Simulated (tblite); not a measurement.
Energy and gradient calculation of C2H4OSi

System: C2H4OSi, multiplicity 3, SMILES C#CO[SiH3].
Method: GFN2-xTB, R-SCC (tblite 0.8.0).

The geometry is that of the parent species in another charge or spin state. The geometry comes from this level: GFN2-xTB.

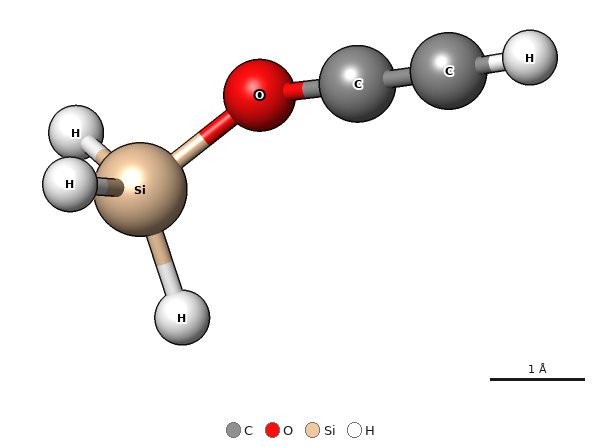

The structure (ball-and-stick view, seen at a tilt). Bond lengths as drawn: C–C 1.20 Å, C–H 1.05 Å, C–O 1.28 Å, H–Si 1.45 to 1.46 Å and O–Si 1.63 Å.

**The input (job.py)**
```python
import json
import numpy as np
from tblite.interface import Calculator
from tblite.interface import symbols_to_numbers

geometry = """
C      0.147070     0.763720    -2.239610
C      0.171200     0.679620    -1.045640
O      0.218670     0.600590     0.233330
Si    -0.110200    -0.533820     1.357540
H      0.124280     0.883120    -3.277990
H      0.232900     0.240500     2.539580
H      0.734410    -1.710450     1.147430
H     -1.518320    -0.923270     1.285360
"""
lines = [l.split() for l in geometry.strip().splitlines()]
symbols = [l[0] for l in lines]
numbers = np.array(symbols_to_numbers(symbols))
positions = np.array([l[1:4] for l in lines], float) / 0.52917721

tb = Calculator("GFN2-xTB", numbers, positions, charge=0, uhf=2)
tb.set("accuracy", 0.1)
res = tb.singlepoint()

print(f"Total energy: {res.get('energy') * 27.211386:.8f} eV")
eps = np.atleast_2d(res.get("orbital-energies")) * 27.211386
occ = np.atleast_2d(res.get("orbital-occupations"))
filled = occ.sum(axis=0) if eps.shape[0] == 1 else occ[0]
homo = np.nonzero(filled > 0.5)[0].max()
print(f"HOMO {eps[0, homo]:.4f} eV")
if homo + 1 < eps.shape[1]:
    print(f"LUMO {eps[0, homo + 1]:.4f} eV, gap {eps[0, homo + 1] - eps[0, homo]:.4f} eV")
mu = res.get("dipole") * 2.541746
print(f"Dipole moment: {np.linalg.norm(mu):.4f} D, components " + " ".join(f"{c:.4f}" for c in mu))
q = res.get("charges")
g = res.get("gradient")
print("atom     charge      dE/dx        dE/dy        dE/dz   (Eh/bohr)")
for i, s in enumerate(symbols):
    print(f"{s:<2}{i + 1:<3} {q[i]:9.4f} {g[i, 0]:12.7f} {g[i, 1]:12.7f} {g[i, 2]:12.7f}")
print(f"gradient norm {np.linalg.norm(g):.6f} Eh/bohr")
out = {k: np.asarray(res.get(k)).tolist() for k in ("energy", "gradient", "charges", "dipole", "orbital-energies", "orbital-occupations")}
out.update(symbols=symbols, positions=(positions * 0.529177210903).tolist())
json.dump(out, open("results.json", "w"))
```

Hardware: 1 thread of Intel Xeon @ 2.70GHz, 189 GiB of memory available, shared host.

Launched with:
```bash
python job.py
```

**The program's output**
```
------------------------------------------------------------
  cycle        total energy    energy error   density error
------------------------------------------------------------
      1     -11.53272998284  -1.1731452E+01   2.9865772E-01
      2     -11.39020094400   1.4252904E-01   3.0463619E-01
      3     -11.81969011599  -4.2948917E-01   1.6396114E-01
      4     -11.54249516908   2.7719495E-01   2.2280286E-01
      5     -11.86755306621  -3.2505790E-01   6.4839781E-02
      6     -11.79928080152   6.8272265E-02   9.3293435E-02
      7     -11.85715448106  -5.7873680E-02   4.5389342E-02
      8     -11.87115467529  -1.4000194E-02   2.2536765E-02
      9     -11.87230889615  -1.1542209E-03   1.8343449E-02
     10     -11.87292597195  -6.1707580E-04   1.4076912E-02
     11     -11.87252235470   4.0361725E-04   1.0575654E-02
     12     -11.87284081970  -3.1846500E-04   5.6739883E-03
     13     -11.87294632663  -1.0550692E-04   4.1783560E-03
     14     -11.87307461422  -1.2828759E-04   2.0737791E-03
     15     -11.87310885803  -3.4243818E-05   1.0818095E-03
     16     -11.87311658807  -7.7300340E-06   6.5163084E-04
     17     -11.87311713738  -5.4930787E-07   3.5310748E-04
     18     -11.87311736610  -2.2872717E-07   2.1565882E-04
     19     -11.87311799168  -6.2557765E-07   9.0420335E-05
     20     -11.87311787476   1.1691742E-07   1.0370299E-04
     21     -11.87311800863  -1.3386968E-07   1.6458938E-05
     22     -11.87311800886  -2.2454394E-10   3.2896407E-06
     23     -11.87311800880   5.6630256E-11   2.4408173E-06
     24     -11.87311800886  -5.7532645E-11   1.3067841E-06
------------------------------------------------------------

 total:                                   0.009 sec
Total energy: -323.08399716 eV
HOMO -4.6845 eV
LUMO -4.4778 eV, gap 0.2067 eV
Dipole moment: 1.8146 D, components -0.0190 0.3036 -1.7889
atom     charge      dE/dx        dE/dy        dE/dz   (Eh/bohr)
C 1     -0.1431    0.0029975   -0.0064248    0.1074997
C 2      0.1210   -0.0114507   -0.0131397   -0.1364109
O 3     -0.2163   -0.0017293   -0.0175626    0.0674320
Si4      0.3137    0.0117009    0.0444118   -0.0544367
H 5      0.0924    0.0014203    0.0044111    0.0013242
H 6     -0.0856   -0.0033333   -0.0095232    0.0012918
H 7     -0.0413   -0.0017251   -0.0004578    0.0066109
H 8     -0.0407    0.0021197   -0.0017148    0.0066890
gradient norm 0.201681 Eh/bohr
```

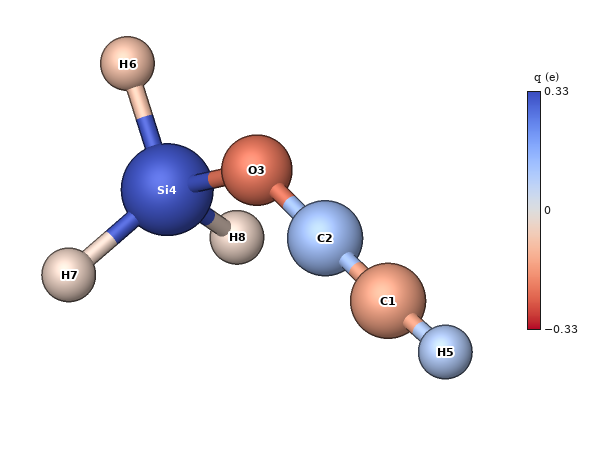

Mulliken charges, as the colour of each atom (ball-and-stick view, seen at a tilt; atoms are numbered from 1 in the order of the input). By element: C −0.14 to +0.12, O −0.22, Si +0.31 and H −0.09 to +0.09 e.

**Results in brief**

| quantity | value |
| --- | --- |
| outcome | converged |
| total energy | −11.873118 hartree |
| basis functions | 25 |
| largest force | 7.072 eV/Å |
| dipole moment | 1.81 D |
| peak memory | 0.067 GiB |

**Remarks**

The record of the run, not the program, notes: no spin polarisation.

Cost: the tblite run behind this (8 atoms in its input) took 0.23 s (wall time) on one thread of Intel Xeon at 2.7 GHz. The machine was shared with other jobs, which can slow a run.
